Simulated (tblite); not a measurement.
Geometry relaxation, with input and output: C$_{3}$H$_{7}$N$_{3}$OSi

System: C$_{3}$H$_{7}$N$_{3}$OSi.
Method: GFN2-xTB geometry optimisation, gas phase (tblite 0.8.0).

It belongs to a series of runs on one base structure; here: CH2 replaced by C=O.

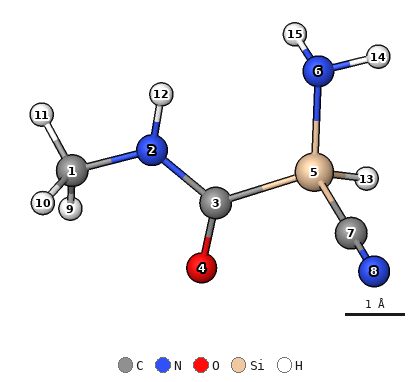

**Figure 1.** The structure as given in the input (ball-and-stick view, seen at a tilt; atoms are numbered from 1 in the order of the input).

### Input file
```
{"job": {"kind": "relax", "xc": "GFN2-xTB", "basis": "xTB"}, "charge": 0, "multiplicity": 1}
C      2.646900     0.055000    -0.332900
N      1.207700     0.304400    -0.189800
C      0.308600    -0.727800     0.192700
O      0.772300    -1.860600     0.375900
Si    -1.486500    -0.320700     0.363400
N     -1.821000     1.431500     0.237900
C     -2.502300    -1.225800    -0.829000
N     -3.140200    -1.789800    -1.585500
H      3.040600    -0.708500     0.377000
H      2.847900    -0.317300    -1.349400
H      3.147200     1.026400    -0.180700
H      0.854800     1.281800    -0.354200
H     -1.874500    -0.698800     1.752700
H     -2.803200     1.570400     0.589300
H     -1.202800     1.987800     0.910700
```

The first line tells a small driver script what to run in tblite; the rest is the geometry in Å.

Run on 1 CPU thread, shared host.

Launch command:
```bash
OMP_NUM_THREADS=1 python <driver script> task.json out
```

### Output
```
step      E/eV     max force
  0    -666.30238    3.791
  1    -666.64168    1.912
  2    -666.71214    1.528
  3    -666.75720    0.710
  4    -666.76864    1.698
  5    -666.79738    0.694
  6    -666.81566    0.608
  7    -666.84148    0.626
  8    -666.86003    0.547
  9    -666.87478    0.275
 10    -666.88616    0.250
 11    -666.89662    0.412
 12    -666.90418    0.361
 13    -666.90873    0.177
 14    -666.91185    0.158
 15    -666.91492    0.208
 16    -666.91782    0.242
 17    -666.91984    0.158
 18    -666.92119    0.090
 19    -666.92266    0.121
 20    -666.92481    0.189
 21    -666.92767    0.194
 22    -666.93071    0.181
 23    -666.93370    0.174
 24    -666.93671    0.194
 25    -666.94023    0.212
 26    -666.94441    0.204
 27    -666.94857    0.170
 28    -666.95197    0.161
 29    -666.95483    0.125
 30    -666.95691    0.163
 31    -666.95869    0.123
 32    -666.96059    0.156
 33    -666.96396    0.176
 34    -666.96668    0.183
 35    -666.96981    0.133
 36    -666.97273    0.141
 37    -666.97547    0.182
 38    -666.97723    0.136
 39    -666.97874    0.176
 40    -666.97989    0.087
 41    -666.98103    0.077
 42    -666.98170    0.087
 43    -666.98249    0.105
 44    -666.98306    0.085
 45    -666.98357    0.058
 46    -666.98393    0.063
 47    -666.98428    0.074
 48    -666.98479    0.072
 49    -666.98571    0.107
 50    -666.98703    0.137
 51    -666.98826    0.134
 52    -666.98903    0.069
 53    -666.98955    0.069
 54    -666.99021    0.096
 55    -666.99152    0.136
 56    -666.99319    0.157
 57    -666.99433    0.136
 58    -666.99514    0.102
 59    -666.99597    0.102
 60    -666.99686    0.128
 61    -666.99762    0.092
 62    -666.99805    0.069
 63    -666.99824    0.042
 64    -666.99848    0.036
 65    -666.99874    0.044
 66    -666.99893    0.042
 67    -666.99906    0.030
 68    -666.99922    0.040
 69    -666.99945    0.050
 70    -666.99969    0.041
 71    -666.99986    0.041
 72    -666.99999    0.040
 73    -667.00015    0.035
 74    -667.00037    0.043
 75    -667.00063    0.048
 76    -667.00081    0.032
 77    -667.00092    0.024
 78    -667.00102    0.027
 79    -667.00113    0.028
 80    -667.00125    0.029
 81    -667.00132    0.022
 82    -667.00140    0.027
 83    -667.00153    0.039
 84    -667.00171    0.050
 85    -667.00187    0.041
 86    -667.00195    0.023
 87    -667.00199    0.016
 88    -667.00203    0.021
 89    -667.00210    0.039
 90    -667.00221    0.054
 91    -667.00235    0.059
 92    -667.00252    0.047
 93    -667.00272    0.037
 94    -667.00301    0.048
 95    -667.00337    0.057
 96    -667.00374    0.103
 97    -667.00405    0.053
 98    -667.00433    0.049
 99    -667.00463    0.047
100    -667.00504    0.122
101    -667.00523    0.050
102    -667.00538    0.041
103    -667.00544    0.025
104    -667.00549    0.039
105    -667.00553    0.026
106    -667.00561    0.025
107    -667.00566    0.034
108    -667.00577    0.033
109    -667.00588    0.025
110    -667.00600    0.025
111    -667.00611    0.026
112    -667.00625    0.038
113    -667.00641    0.036
114    -667.00654    0.033
115    -667.00661    0.018
116    -667.00665    0.029
117    -667.00669    0.026
118    -667.00681    0.028
119    -667.00695    0.024
120    -667.00709    0.024
121    -667.00717    0.017
122    -667.00713    0.080
123    -667.00726    0.021
124    -667.00729    0.015
125    -667.00738    0.021
126    -667.00746    0.029
127    -667.00756    0.042
128    -667.00766    0.038
129    -667.00774    0.030
130    -667.00781    0.020
131    -667.00788    0.042
132    -667.00802    0.062
133    -667.00823    0.070
134    -667.00849    0.082
135    -667.00885    0.065
136    -667.00911    0.068
137    -667.00918    0.085
138    -667.00952    0.055
139    -667.00964    0.024
140    -667.00987    0.048
141    -667.01005    0.037
142    -667.01026    0.039
143    -667.01038    0.029
144    -667.01051    0.038
145    -667.01055    0.031
146    -667.01063    0.038
147    -667.01069    0.039
148    -667.01074    0.036
149    -667.01079    0.024
150    -667.01084    0.020
151    -667.01089    0.022
152    -667.01094    0.019
153    -667.01101    0.025
154    -667.01101    0.038
155    -667.01106    0.052
156    -667.01113    0.046
157    -667.01116    0.013
158    -667.01122    0.024
159    -667.01127    0.066
160    -667.01136    0.049
161    -667.01150    0.036
162    -667.01169    0.048
163    -667.01191    0.063
164    -667.01211    0.050
165    -667.01223    0.158
166    -667.01262    0.065
167    -667.01286    0.044
168    -667.01331    0.129
169    -667.01378    0.187
170    -667.01429    0.197
171    -667.01490    0.077
172    -667.00579    0.963
173    -667.01540    0.078
174    -667.01571    0.070
175    -667.01644    0.062
176    -667.00689    0.957
177    -667.01697    0.065
178    -667.01727    0.051
179    -667.01817    0.224
180    -667.01873    0.177
181    -667.01935    0.106
182    -667.01971    0.376
183    -667.02143    0.092
184    -667.02294    0.101
185    -667.01506    0.837
186    -667.02416    0.143
187    -667.02468    0.133
188    -667.02600    0.129
189    -667.02441    0.519
190    -667.02708    0.106
191    -667.02758    0.079
192    -667.02825    0.242
193    -667.02883    0.145
194    -667.02970    0.083
195    -667.02966    0.213
196    -667.03035    0.053
197    -667.03063    0.064
198    -667.03098    0.047
199    -667.03111    0.203
200    -667.03167    0.048
201    -667.03194    0.032
202    -667.03228    0.047
203    -667.03246    0.029
204    -667.03265    0.063
205    -667.03283    0.038
206    -667.03291    0.044
207    -667.03301    0.026
208    -667.03308    0.033
209    -667.03314    0.019
210    -667.03317    0.029
211    -667.03321    0.025
212    -667.03326    0.015
213    -667.03331    0.015
214    -667.03334    0.024
215    -667.03338    0.019
216    -667.03345    0.024
217    -667.03356    0.027
218    -667.03368    0.034
219    -667.03381    0.031
220    -667.03394    0.034
221    -667.03407    0.044
222    -667.03419    0.035
223    -667.03438    0.033
224    -667.03482    0.033
225    -667.03506    0.033
226    -667.03527    0.049
227    -667.03539    0.047
228    -667.03544    0.053
229    -667.03564    0.043
230    -667.03572    0.029
231    -667.03584    0.023
232    -667.03589    0.023
233    -667.03595    0.023
234    -667.03601    0.023
235    -667.03605    0.024
236    -667.03608    0.018
237    -667.03610    0.015
238    -667.03613    0.011
239    -667.03616    0.011
240    -667.03620    0.012
241    -667.03622    0.009
```

### Trajectory as extended XYZ (Å, eV, eV/Å), 7 of the 242 frames kept, from step=0 to step=241
```
15
Properties=species:S:1:pos:R:3:forces:R:3 step=0 energy=-666.30238
C     2.6469    0.0550   -0.3329   -0.2690   0.3050  -0.0480
N     1.2077    0.3044   -0.1898   -1.3130  -0.5340   0.6520
C     0.3086   -0.7278    0.1927    3.6690   0.0760  -0.9500
O     0.7723   -1.8606    0.3759   -0.8970   1.4350  -0.1030
Si   -1.4865   -0.3207    0.3634   -0.5220   1.8230   1.8610
N    -1.8210    1.4315    0.2379   -0.0310  -0.0800   1.7930
C    -2.5023   -1.2258   -0.8290   -0.2900  -0.1900  -0.4710
N    -3.1402   -1.7898   -1.5855   -0.4640  -0.4160  -0.5070
H     3.0406   -0.7085    0.3770   -0.6320   0.6060  -0.3290
H     2.8479   -0.3173   -1.3494    0.0410   0.1370   0.2290
H     3.1472    1.0264   -0.1807    0.0000  -0.5490  -0.0480
H     0.8548    1.2818   -0.3542    0.5040  -1.6220   0.2160
H    -1.8745   -0.6988    1.7527    0.0190  -0.2860  -0.3310
H    -2.8032    1.5704    0.5893    1.2850   0.1450  -0.6920
H    -1.2028    1.9878    0.9107   -1.1020  -0.8540  -1.2720
15
Properties=species:S:1:pos:R:3:forces:R:3 step=40 energy=-666.97989
C     2.5643    0.1064   -0.4259   -0.0100   0.0280  -0.0130
N     1.1472    0.2271   -0.1805    0.0010  -0.0070  -0.0210
C     0.4121   -0.7468    0.3921   -0.0490  -0.0310   0.0520
O     0.8990   -1.7915    0.7890   -0.0360   0.0110   0.0200
Si   -1.4635   -0.3828    0.6117   -0.0250   0.0150   0.0300
N    -1.6685    1.3159    0.3456    0.0480  -0.0530   0.0210
C    -2.4495   -1.1039   -0.8024    0.0460   0.0730   0.0130
N    -3.0867   -1.4878   -1.6725   -0.0120  -0.0680  -0.0370
H     2.9225   -0.7512    0.1423    0.0050   0.0140  -0.0310
H     2.7692   -0.0505   -1.4870    0.0000  -0.0410  -0.0220
H     3.0763    1.0116   -0.1009    0.0470   0.0040   0.0560
H     0.6767    1.0424   -0.5371   -0.0380   0.0270  -0.0370
H    -1.9673   -0.9993    1.8450    0.0340   0.0200  -0.0660
H    -2.5707    1.6576    0.0511   -0.0080  -0.0200   0.0350
H    -1.2656    1.9609    1.0078   -0.0010   0.0290   0.0010
15
Properties=species:S:1:pos:R:3:forces:R:3 step=80 energy=-667.00125
C     2.5201    0.0689   -0.4854    0.0050  -0.0040  -0.0070
N     1.0954    0.1727   -0.2794    0.0080  -0.0110   0.0080
C     0.4033   -0.6803    0.5032    0.0030  -0.0040   0.0100
O     0.9307   -1.6038    1.0991   -0.0090   0.0090  -0.0010
Si   -1.4832   -0.3602    0.6396   -0.0020   0.0030   0.0120
N    -1.6915    1.3415    0.4271   -0.0050  -0.0010   0.0000
C    -2.3156   -1.0655   -0.8775   -0.0110   0.0050   0.0100
N    -2.8334   -1.5011   -1.8014   -0.0020  -0.0100  -0.0270
H     2.8467   -0.8529   -0.0062    0.0190   0.0060   0.0110
H     2.7554    0.0286   -1.5496   -0.0100  -0.0010  -0.0070
H     3.0418    0.9157   -0.0331    0.0070  -0.0010  -0.0100
H     0.5996    0.9124   -0.7505   -0.0010   0.0050  -0.0030
H    -2.0409   -1.0387    1.8096    0.0030   0.0000  -0.0050
H    -2.6165    1.6936    0.2333   -0.0090   0.0040  -0.0050
H    -1.2164    1.9772    1.0494    0.0040   0.0000   0.0160
15
Properties=species:S:1:pos:R:3:forces:R:3 step=120 energy=-667.00709
C     2.4957    0.0134   -0.5472   -0.0110   0.0060   0.0030
N     1.0771    0.1346   -0.3080   -0.0070   0.0020  -0.0010
C     0.4096   -0.6225    0.5869    0.0110  -0.0030   0.0040
O     0.9605   -1.4462    1.2971   -0.0020   0.0200  -0.0130
Si   -1.4892   -0.3479    0.6630   -0.0110  -0.0180  -0.0010
N    -1.7462    1.3556    0.5580    0.0020  -0.0130  -0.0190
C    -2.1782   -0.9680   -0.9623    0.0030   0.0100  -0.0050
N    -2.5718   -1.3523   -1.9672   -0.0090   0.0030   0.0140
H     2.8698   -0.7643    0.1160    0.0090  -0.0120   0.0130
H     2.6891   -0.2698   -1.5830    0.0020  -0.0070  -0.0130
H     3.0083    0.9523   -0.3308    0.0040   0.0170   0.0060
H     0.5606    0.7943   -0.8688    0.0070  -0.0180   0.0040
H    -2.0876   -1.1224    1.7490   -0.0020  -0.0050  -0.0060
H    -2.6665    1.6931    0.3211   -0.0120   0.0070   0.0040
H    -1.3357    1.9580    1.2544    0.0140   0.0100   0.0080
15
Properties=species:S:1:pos:R:3:forces:R:3 step=161 energy=-667.01150
C     2.4882   -0.0143   -0.5678   -0.0020  -0.0070   0.0010
N     1.0533    0.0185   -0.4095    0.0030  -0.0050  -0.0030
C     0.4090   -0.5610    0.6244    0.0160  -0.0120   0.0010
O     0.9933   -1.1479    1.5197   -0.0100   0.0300  -0.0180
Si   -1.5018   -0.3663    0.6358   -0.0010   0.0040   0.0100
N    -1.7809    1.3327    0.7037   -0.0040   0.0090  -0.0090
C    -2.1198   -0.8277   -1.0693   -0.0060  -0.0020   0.0010
N    -2.4735   -1.1204   -2.1192    0.0030   0.0060   0.0070
H     2.9002   -0.5013    0.3144    0.0030  -0.0110   0.0070
H     2.7683   -0.5826   -1.4569    0.0010   0.0010  -0.0070
H     2.8906    0.9971   -0.6465   -0.0060   0.0040   0.0000
H     0.5139    0.4626   -1.1363    0.0050  -0.0040   0.0160
H    -2.1227   -1.2518    1.6195    0.0040  -0.0110  -0.0060
H    -2.7141    1.6879    0.5614    0.0000   0.0040   0.0000
H    -1.3085    1.8825    1.4047   -0.0070  -0.0070   0.0000
15
Properties=species:S:1:pos:R:3:forces:R:3 step=201 energy=-667.03194
C     2.5384   -0.2080   -0.6236    0.0050  -0.0030  -0.0100
N     1.0976   -0.2851   -0.5474   -0.0050   0.0010  -0.0020
C     0.4116   -0.1776    0.6076    0.0140  -0.0230   0.0070
O     0.9597   -0.0226    1.6877    0.0120   0.0090  -0.0130
Si   -1.5027   -0.2853    0.5499    0.0030  -0.0010  -0.0050
N    -2.0379    1.2625    1.0574   -0.0290  -0.0140   0.0040
C    -1.9926   -0.4472   -1.2480   -0.0020  -0.0110  -0.0250
N    -2.2389   -0.5796   -2.3597    0.0060   0.0090   0.0210
H     2.9188   -0.1777    0.3961   -0.0070  -0.0080   0.0070
H     2.9381   -1.0827   -1.1399    0.0010   0.0150   0.0210
H     2.8544    0.6954   -1.1499   -0.0120  -0.0070  -0.0100
H     0.5922   -0.3831   -1.4142   -0.0080   0.0070   0.0140
H    -1.9801   -1.4857    1.2452    0.0020   0.0100  -0.0150
H    -3.0221    1.4789    1.1023    0.0240   0.0010   0.0070
H    -1.5410    1.7057    1.8147   -0.0040   0.0160   0.0000
15
Properties=species:S:1:pos:R:3:forces:R:3 step=241 energy=-667.03622
C     2.5487   -0.2539   -0.6141    0.0040  -0.0040   0.0040
N     1.1104   -0.3685   -0.5394    0.0000   0.0010  -0.0010
C     0.4025   -0.0684    0.5671    0.0070   0.0020   0.0010
O     0.9275    0.2985    1.6065   -0.0040  -0.0030  -0.0070
Si   -1.5042   -0.2633    0.4963    0.0040  -0.0070   0.0020
N    -2.1061    1.1845    1.1792   -0.0050   0.0010   0.0000
C    -1.9702   -0.2907   -1.3157   -0.0040   0.0020  -0.0040
N    -2.1988   -0.3416   -2.4378    0.0020   0.0000   0.0070
H     2.9032    0.0310    0.3754   -0.0010  -0.0010  -0.0080
H     2.9947   -1.2081   -0.9009   -0.0040   0.0070   0.0050
H     2.8398    0.5103   -1.3376    0.0000  -0.0040   0.0030
H     0.6203   -0.6225   -1.3827    0.0010   0.0020   0.0010
H    -1.9253   -1.5561    1.0494   -0.0020   0.0010  -0.0010
H    -3.0910    1.3305    1.3323    0.0070   0.0020   0.0010
H    -1.5560    1.6262    1.9001   -0.0050   0.0000  -0.0020
```

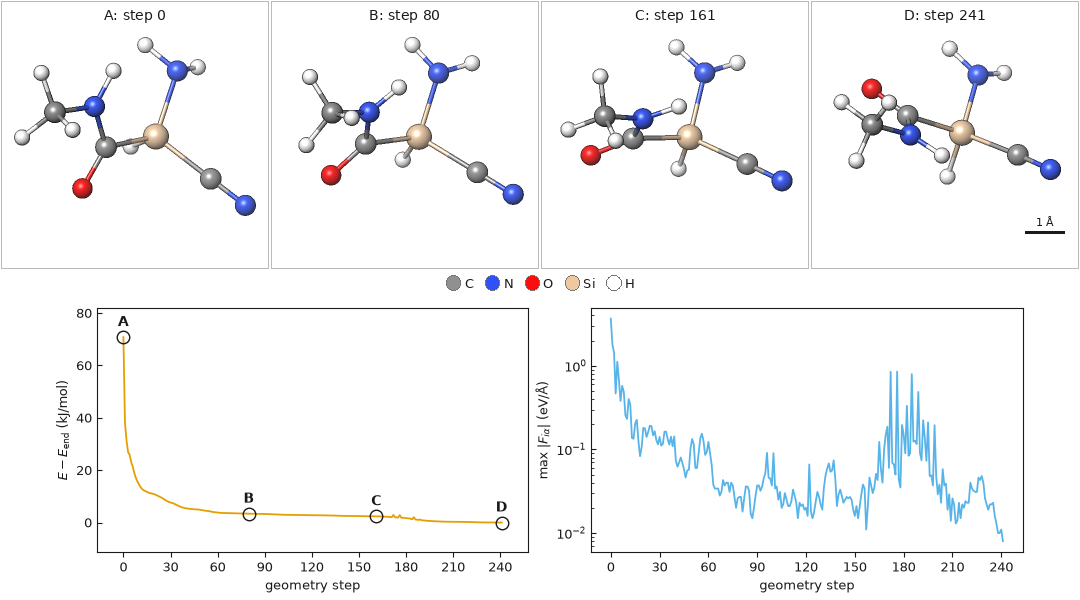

**Figure 2.** Frames of the relaxation (ball-and-stick view, seen at a tilt) above the curves, on which the letters mark them (steps are counted from 0).

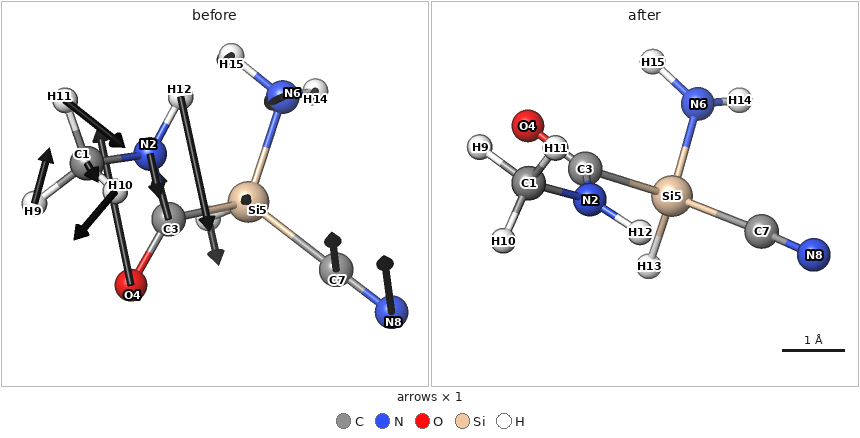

**Figure 3.** Before (left) and after (right) the relaxation, at one scale (ball-and-stick view, seen at a tilt). The black arrows give the displacements, at true length. The atom that moves furthest after the best rigid fit is O4 (2.73 Å). By element the largest moves are O 2.73 Å, H 2.30 Å, N 1.53 Å, C 0.92 Å, Si 0.20 Å. Distances before and after: Si5–N6 1.788 → 1.710 Å, N2–C3 1.421 → 1.347 Å, C3–Si5 1.849 → 1.918 Å, Si5–C7 1.809 → 1.871 Å. Among the angles that change: Si5–N6–H14 106.3° → 121.8°, N6–Si5–H13 105.4° → 119.6°, C3–Si5–N6 113.0° → 104.4°. Over 241 geometry steps the energy falls by 70.8 kJ/mol. The largest force component goes from 3.7 to 0.008 eV/Å. (Atoms are counted from 1 in the order of the input.)

### Key numbers

| quantity | value |
| --- | --- |
| outcome | converged |
| total energy | −667.0362 eV |
| wall time | 2.8 s |
| peak memory | 0.18 GiB |

Hardware used: one thread of Arm Neoverse N1. The machine was shared with other jobs.
